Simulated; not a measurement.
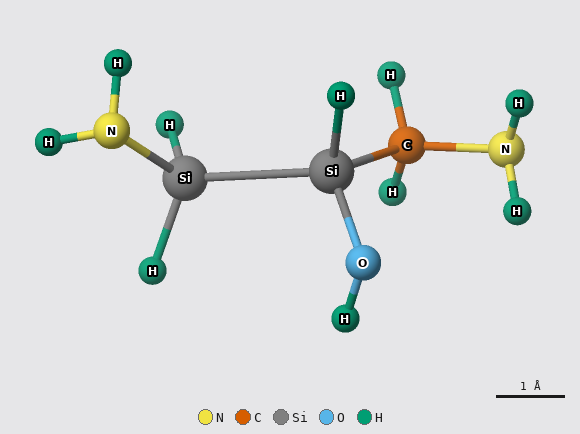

Starting structure of CH10N2OSi2. The picture is a ball-and-stick view, seen at a tilt.

The run was meant to prepare an end point of a later path (torsion) calculation, from a guessed geometry; whether the relaxed structure still is that end point isn't judged here.

Theory: RKS PBE/def2-SVP.

The input:
```yaml
crystal:
  periodic: [false, false, false]
  atoms:
    - { symbol: "N", position_ang: [2.4958, -1.0721, -1.2726] }
    - { symbol: C, position_ang: [1.5817, 0.0475, -0.779] }
    - { symbol: Si, position_ang: [0.329, -0.5749, 0.4889] }
    - { symbol: O, position_ang: [-0.422, -1.8884, -0.0644] }
    - { symbol: Si, position_ang: [-1.1255, 1.1703, 0.9516] }
    - { symbol: "N", position_ang: [-1.52371, 1.22284, 2.60423] }
    - { symbol: H, position_ang: [1.8981, -1.786, -1.6468] }
    - { symbol: H, position_ang: [3.0226, -1.4185, -0.5242] }
    - { symbol: H, position_ang: [2.2182, 0.8534, -0.3059] }
    - { symbol: H, position_ang: [1.0497, 0.4883, -1.6024] }
    - { symbol: H, position_ang: [1.0828, -0.9882, 1.7509] }
    - { symbol: H, position_ang: [-1.1295, -1.7001, -0.7399] }
    - { symbol: H, position_ang: [-0.53546, 2.52575, 0.71622] }
    - { symbol: H, position_ang: [-2.40536, 1.096, 0.21686] }
    - { symbol: H, position_ang: [-2.24342, 1.8902, 2.76083] }
    - { symbol: H, position_ang: [-0.73362, 1.60892, 3.10172] }
basis:
  gaussian: { orbitals: def2-SVP }
hamiltonian:
  xc: pbe
relax:
  f_tol: 0.015
  max_steps: 40
```

Launched with:
```bash
dft run input.yaml --threads 2 --pin off --max-ram 3072MiB --backend cpu --events-out ev --progress --plain --runs-dir out
```

**Predict the outcome.**

H12 moves most after the best rigid fit: 1.85 Å. Largest moves by element: H 1.85 Å, N 1.09 Å, O 0.91 Å, Si 0.74 Å, C 0.38 Å. Near-neighbour distances that change, for instance: Si5–N6 1.701 → 1.789 Å, Si3–O4 1.611 → 1.697 Å, N1–C2 1.527 → 1.474 Å, Si3–Si5 2.318 → 2.371 Å. Among the angles between lasting bonds that change: O4–Si3–Si5 112.9° → 97.7°, Si3–Si5–N6 111.4° → 98.2°, C2–Si3–Si5 107.6° → 120.6°. Among other motions, groups turn about Si3–Si5 by about 75°, Si3–O4 by about 50°. Over 25 geometry steps the energy falls by 19.9 kcal/mol. Largest force component: 2.9 eV/Å at the start, 0.013 eV/Å at the end.

Final geometry:

```xyz
16

N     2.1624   -1.3915   -1.4657
C     1.6318   -0.0551   -1.1419
Si    0.8241   -0.0336    0.5870
O    -0.2148   -1.3741    0.6561
Si   -0.7666    1.6309    1.1542
N    -2.0034    0.5645    1.8845
H     1.4194   -2.0894   -1.3155
H     2.9048   -1.6429   -0.7979
H     2.4444    0.6993   -1.2185
H     0.8807    0.2318   -1.9101
H     1.9326   -0.1748    1.6093
H    -1.0914   -1.0557    0.9909
H    -0.3305    2.7944    2.0180
H    -1.4332    2.2090   -0.0684
H    -2.9770    0.8830    1.8198
H    -1.8239    0.2793    2.8544
```

After the run, drawn alike:

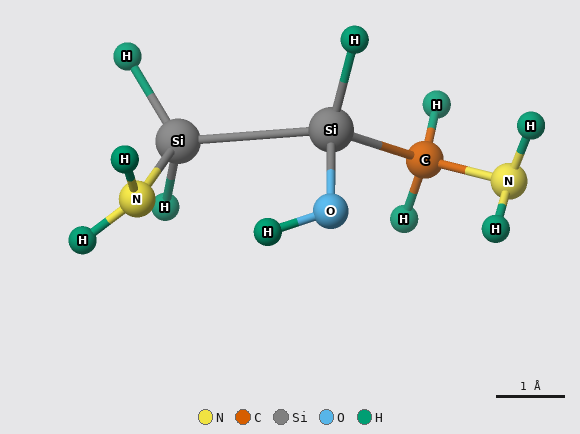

The PBE/def2-SVP relaxation behind this (16 atoms in its input) took 53 s on 2 threads of Intel Xeon 6975P-C (Granite Rapids), with a peak memory of 0.21 GiB. The host was shared with other jobs. The program was a development build.
